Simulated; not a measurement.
```xyz
10

O    -1.6626    0.7332    1.2063
C    -0.4588    0.8647    1.2187
C     0.4887   -0.0441    0.4709
F     1.7979    0.4263    0.6441
Si    0.4045   -1.8579    1.1147
H     0.0500    1.6618    1.8048
H     0.2426   -0.0118   -0.5993
H     0.6293   -1.8418    2.5813
H    -0.9219   -2.4406    0.7989
H     1.4841   -2.6261    0.4468
```

The calculation used RKS B3LYP/6-31G* in the program.

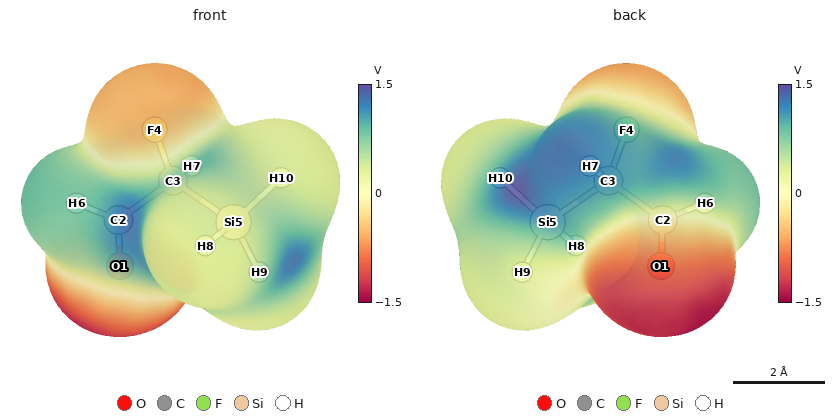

C$_{2}$H$_{5}$FOSi (SMILES O=CC(F)[SiH3]). The electrostatic potential painted on the density surface at 0.002 e/bohr³, seen from the front and from behind; red is negative and blue positive.

**Which sites attract a positive test charge, and which a negative one?**

A positive charge is drawn to the negative regions and a negative charge to the positive ones. The most negative region (about −1.4 V) lies over O1, the most positive (about +1.4 V) over Si5. O1 is a likely acceptor of a hydrogen bond.

Cost: the B3LYP/6-31G* relaxation behind this (10 atoms in its input) took 5 min of wall time on one thread (processor not recorded). Launch command: `dft run input.yaml --threads 1 --pin off --max-ram 2048MiB --backend cpu --events-out ev --progress --plain --runs-dir out`. The program was a development build.
